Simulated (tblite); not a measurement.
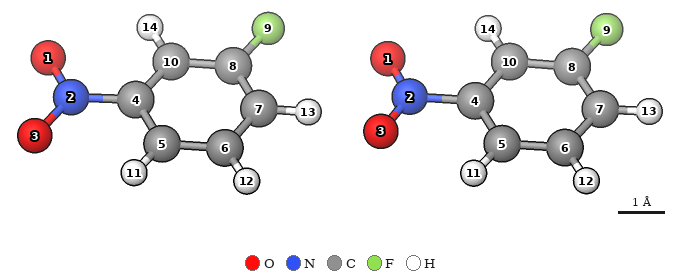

Two geometries of C6H4FNO2, drawn at one scale. One is the start of a relaxation, the other its converged end. The picture is a ball-and-stick view, seen from a free direction.

Method: GFN2-xTB geometry optimisation, gas phase (tblite). 

Q: Which geometry has the lower energy?

A: The right one is the relaxed one. The largest move after the best rigid fit is that of O3, 0.18 Å. By element the largest moves are O 0.18 Å, H 0.05 Å, F 0.05 Å, N 0.04 Å, C 0.04 Å. Near-neighbour distances that change, for instance: N2–O3 1.385 → 1.211 Å, O1–N2 1.265 → 1.210 Å, N2–C4 1.422 → 1.448 Å, C10–H14 1.096 → 1.079 Å. Among the angles between lasting bonds that change: O3–N2–C4 123.0° → 117.4°, C6–C7–C8 123.0° → 119.2°, O1–N2–O3 121.2° → 125.1°. Over 22 geometry steps the energy falls by 0.935 eV.

Run time: the GFN2-xTB geometry optimisation behind this (14 atoms in its input) took 0.1 s of wall time on one thread of Intel Xeon 6975P-C, with a peak memory of 0.18 GiB. The host was shared with other jobs, which can slow a run.
